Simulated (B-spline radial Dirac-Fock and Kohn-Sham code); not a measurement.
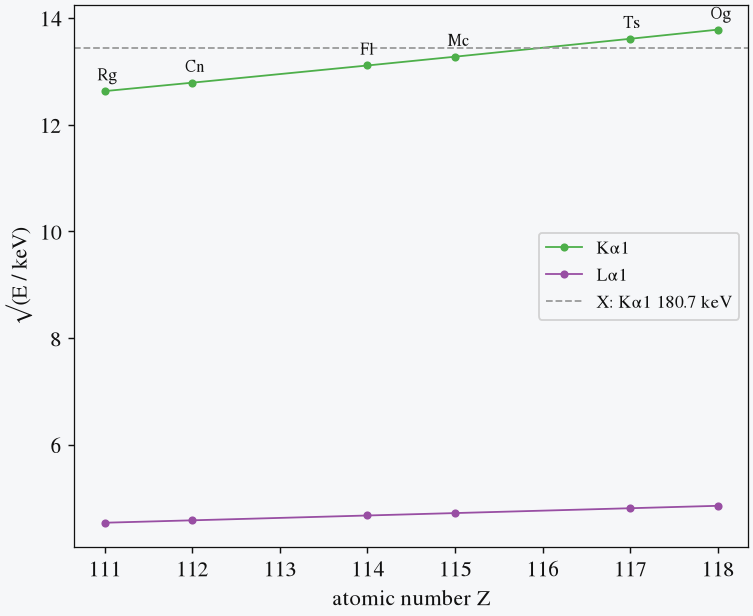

A Moseley plot: square roots of X-ray line energies of free neutral atoms against atomic number. Level of theory: Dirac–Fock ΔSCF (average of configuration, Fermi nucleus, Breit and QED terms, no correlation); calculated with a B-spline radial code.

The dashed line marks the Kα1 energy of an element X that is left out of the plot. Which element is it?

Livermorium, Z = 116: Kα1 = 180.7 keV falls between Mc (176.2 keV) and Ts (185.3 keV), and √E is nearly linear in Z.
